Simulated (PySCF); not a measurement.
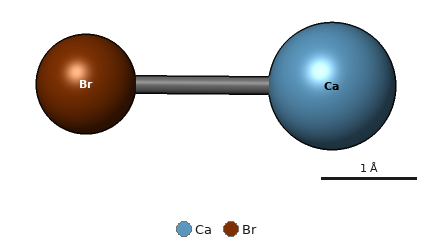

*The structure as given in the input (ball-and-stick view, seen on its broad side). Sticks mark near contacts.*

Bond lengths as drawn: Br–Ca 2.60 Å.

CaBr: property calculation

CaBr, multiplicity 2, SMILES [Ca][Br], computed with CCSD/6-31G*, UHF (PySCF 2.14.0).

The geometry comes from this level: PBE0-D4/def2-TZVP.

**Input file (job.py)**
```python
from pyscf import gto, cc

mol = gto.Mole()
mol.atom = '''
Ca     0.000000     0.000000     0.035092
Br     0.000000     0.000000     4.940009
'''
mol.unit = 'bohr'
mol.charge = 0
mol.verbose = 3
mol.spin = 1
mol.basis = '6-31g*'
mol.max_memory = 1860
mol.build()

mf = mol.UHF()
mf.conv_tol = 1e-12
mf.kernel()

mycc = cc.CCSD(mf)
mycc.kernel()
etot = mycc.e_tot
print('E = %.10f Eh' % etot)
mf.analyze()
quad = mf.quad_moment()
dm_corr = mycc.make_rdm1(ao_repr=True)
dip_corr = mf.dip_moment(mol, dm_corr)
```

Machine: 1 thread of Arm Neoverse V2, 24 GiB of memory available, shared host.

Launch command:
```bash
OMP_NUM_THREADS=1 python job.py
```

**The program's output**
```
WARN: HOMO -0.142172947110795 >= LUMO -0.142172947110795

converged SCF energy = -3248.8989841617  <S^2> = 0.75051794  2S+1 = 2.0005179
E(UCCSD) = -3249.195291999886  E_corr = -0.296307838187766
E = -3249.1952919999 Eh
**** MO energy ****
                             alpha | beta                alpha | beta
MO #1   energy= -489.941783703794  | -489.941648209122  occ= 1 | 1
MO #2   energy= -149.372642498464  | -149.371031032886  occ= 1 | 1
MO #3   energy= -65.121585920716   | -65.1214851574397  occ= 1 | 1
MO #4   energy= -58.4794470499388  | -58.4792523947503  occ= 1 | 1
MO #5   energy= -58.4792702171534  | -58.4792523947501  occ= 1 | 1
MO #6   energy= -58.4792702171532  | -58.4790896926589  occ= 1 | 1
MO #7   energy= -16.8486501097472  | -16.846068918551   occ= 1 | 1
MO #8   energy= -13.6557803863956  | -13.6549373135219  occ= 1 | 1
MO #9   energy= -13.6557803863956  | -13.6549373135219  occ= 1 | 1
MO #10  energy= -13.6557291877869  | -13.6536511605883  occ= 1 | 1
MO #11  energy= -9.78068193638207  | -9.78037139405898  occ= 1 | 1
MO #12  energy= -7.38915426295391  | -7.38829089488363  occ= 1 | 1
MO #13  energy= -7.38729754228207  | -7.38725750322544  occ= 1 | 1
MO #14  energy= -7.38729754228203  | -7.38725750322542  occ= 1 | 1
MO #15  energy= -3.10763477587644  | -3.10730366860119  occ= 1 | 1
MO #16  energy= -3.10717889781456  | -3.10692280165975  occ= 1 | 1
MO #17  energy= -3.10717889781456  | -3.10692280165973  occ= 1 | 1
MO #18  energy= -3.10618515893727  | -3.10617192647464  occ= 1 | 1
MO #19  energy= -3.10618515893725  | -3.1061719264746   occ= 1 | 1
MO #20  energy= -2.27658574865294  | -2.26915638072751  occ= 1 | 1
MO #21  energy= -1.37465577394435  | -1.37106767284541  occ= 1 | 1
MO #22  energy= -1.37403436024026  | -1.37106767284539  occ= 1 | 1
MO #23  energy= -1.37403436024025  | -1.36857499657766  occ= 1 | 1
MO #24  energy= -0.932008324048042 | -0.929304853550395 occ= 1 | 1
MO #25  energy= -0.405681400550867 | -0.398593951182485 occ= 1 | 1
MO #26  energy= -0.37426878530488  | -0.374152867126164 occ= 1 | 1
MO #27  energy= -0.37426878530487  | -0.374152867126159 occ= 1 | 1
MO #28  energy= -0.226377172862449 | -0.00551737019849075 occ= 1 | 0
MO #29  energy= 0.0117374280160211 | 0.0380308991607529 occ= 0 | 0
MO #30  energy= 0.0117374280160278 | 0.0380308991607652 occ= 0 | 0
MO #31  energy= 0.0483683947471745 | 0.0645779486745885 occ= 0 | 0
MO #32  energy= 0.102719710495402  | 0.13678758141067   occ= 0 | 0
MO #33  energy= 0.18111190922161   | 0.206431091957708  occ= 0 | 0
MO #34  energy= 0.181111909221625  | 0.206431091957756  occ= 0 | 0
MO #35  energy= 0.22483314230261   | 0.256871927223191  occ= 0 | 0
MO #36  energy= 0.286205917012034  | 0.304832243088465  occ= 0 | 0
MO #37  energy= 0.28620591701204   | 0.304832243088469  occ= 0 | 0
MO #38  energy= 0.302581466478806  | 0.319020375203332  occ= 0 | 0
MO #39  energy= 0.302581466478815  | 0.319020375203347  occ= 0 | 0
MO #40  energy= 0.430057099653014  | 0.434739473752709  occ= 0 | 0
MO #41  energy= 0.555129265067178  | 0.556155638513284  occ= 0 | 0
MO #42  energy= 0.55512926506722   | 0.556155638513296  occ= 0 | 0
MO #43  energy= 0.569462650367559  | 0.572213216201441  occ= 0 | 0
MO #44  energy= 0.618364246623822  | 0.62408926527427   occ= 0 | 0
MO #45  energy= 0.877681248083218  | 0.877562553807985  occ= 0 | 0
MO #46  energy= 0.877681248083225  | 0.877562553807993  occ= 0 | 0
MO #47  energy= 0.927392822004031  | 0.930079167175719  occ= 0 | 0
MO #48  energy= 0.927392822004068  | 0.930079167175731  occ= 0 | 0
MO #49  energy= 1.13790875211786   | 1.1415018288971    occ= 0 | 0
MO #50  energy= 5.37518610516239   | 5.375233875192     occ= 0 | 0
MO #51  energy= 5.37518610516242   | 5.37523387519205   occ= 0 | 0
MO #52  energy= 5.39841007526585   | 5.39900427581835   occ= 0 | 0
MO #53  energy= 5.3984100752659    | 5.39900427581839   occ= 0 | 0
MO #54  energy= 5.49209757265864   | 5.49291844035794   occ= 0 | 0

To work with the spin densities directly, `use mulliken_meta_spin()` only printing them here.

 ** Mulliken spin pop alpha/beta on meta-lowdin orthogonal AOs **
 ** Mulliken Spin Density (per atom)  **
spin density of  0 Ca =      0.92938
spin density of  1 Br =      0.07062
 ** Mulliken pop alpha/beta on meta-lowdin orthogonal AOs **
 ** Mulliken atomic charges   ( Nelec_alpha | Nelec_beta ) **
charge of  0Ca =      0.90702  (    10.01118      9.08180 )
charge of  1Br =     -0.90702  (    17.98882     17.91820 )
Dipole moment(X, Y, Z, Debye):  0.00000,  0.00000, -4.76174
Traceless quadrupole moment (Debye*A):

Dipole moment(X, Y, Z, Debye):  0.00000, -0.00000, -4.78591
```

**Results in brief**

- outcome: converged
- total energy: −3249.195292 hartree
- SCF energy: −3248.898984 hartree
- correlation energy: −0.296308 hartree
- basis functions: 54
- T1 diagnostic: 0.005
- ⟨S²⟩: 0.751
- wall time: 66 s
- peak memory: 0.47 GiB
